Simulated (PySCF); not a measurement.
# C$_{3}$H$_{5}$OSSe (doublet): what the fields show

```yaml
atoms:
  - { symbol: O, position_ang: [0.1490, -0.5343, 1.9173] }
  - { symbol: S, position_ang: [0.5260, 0.5548, 1.0271] }
  - { symbol: C, position_ang: [-0.8318, 0.7319, -0.1622] }
  - { symbol: C, position_ang: [-1.9177, 0.0027, -0.0262] }
  - { symbol: Se, position_ang: [1.1060, -1.6723, -1.2140] }
  - { symbol: C, position_ang: [1.7540, -0.1512, -0.2192] }
  - { symbol: H, position_ang: [-0.6659, 1.4818, -0.9172] }
  - { symbol: H, position_ang: [-1.9750, -0.7120, 0.7811] }
  - { symbol: H, position_ang: [-2.7632, 0.0711, -0.6891] }
  - { symbol: H, position_ang: [2.6253, -0.4401, 0.3662] }
  - { symbol: H, position_ang: [1.9987, 0.6702, -0.8898] }
```

Geometry: GFN2-xTB.

Method: PySCF, UKS B3LYP, def2-TZVP-core on Se, pcH-1 on C H O S, non-relativistic, mean-field spin-orbit, GIAO.

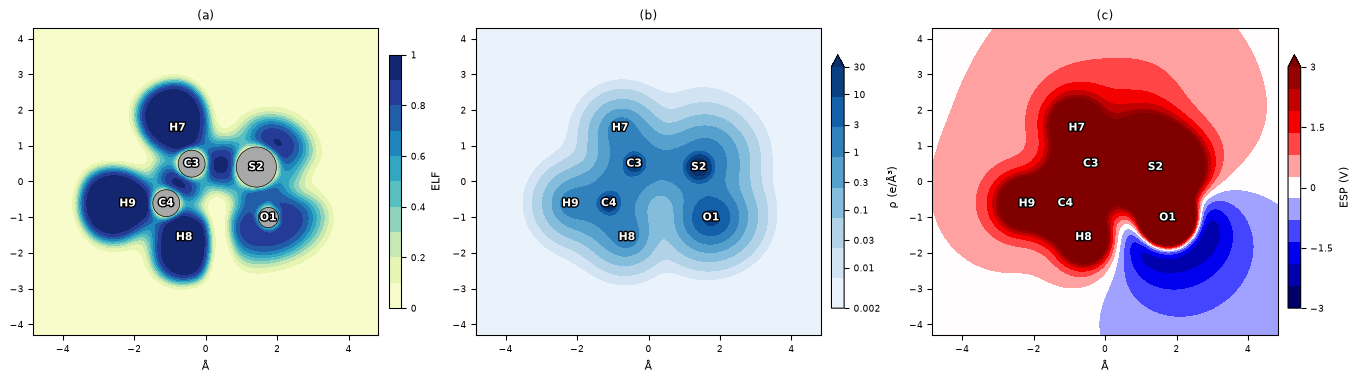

Figure 1. (a) ELF; (b) electron density; (c) molecular electrostatic potential on the plane of atoms C3, C4 and H9. Grey discs cover the atomic cores in the ELF map.

**Describe what can be read from this map.**

- The plane passes through O, S, C and H nuclei.
- C–C (1.32 Å): the density is about 2.4 e/Å³ at the midpoint; the ELF peaks at about 0.90 between the atoms (a short, multiple covalent bond).
- S–O (1.46 Å): the density is about 2.1 e/Å³ at the midpoint; the ELF peaks at about 0.80 between the atoms: a short, strongly polar bond.
- C–S (1.81 Å): ρ at the midpoint is about 1.3 e/Å³; the ELF peaks at about 0.95 between the atoms: a covalent bond.
- C–H (1.08 Å): the density is about 2 e/Å³ at the midpoint; the ELF climbs to about 1 towards the hydrogen, as it does in any bond to H; an ordinary covalent bond to hydrogen.
- The ELF also peaks beside O1, away from the bonds: non-bonding electrons, paired or unpaired.
- Outside the dense part of the molecule the potential is most negative (−2.3 V) near O1.

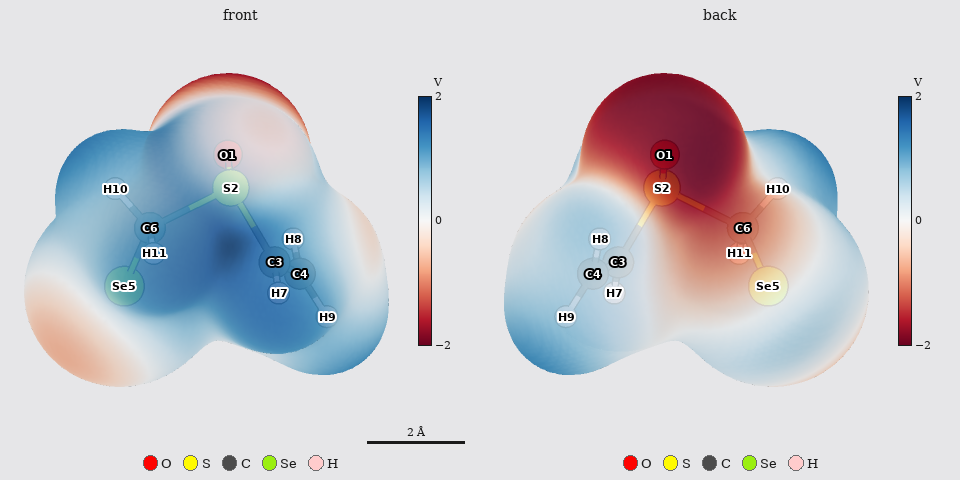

Figure 2. The electrostatic potential painted on the density surface at 0.002 e/bohr³, seen from the front and from behind; the colour scale runs from red (negative) to blue (positive).

**Describe the electrostatic potential map.**

The most negative region (about −1.9 V) lies over O1, the most positive (about +1.7 V) over S2, C3, H7 and H11. O1 is the likeliest acceptor of a hydrogen bond.

Time and hardware: the PySCF run behind this (11 atoms in its input) took 4.2 min of wall time on one thread of AMD EPYC, with a peak memory of 1.2 GiB. The host was shared, so the time is rough.
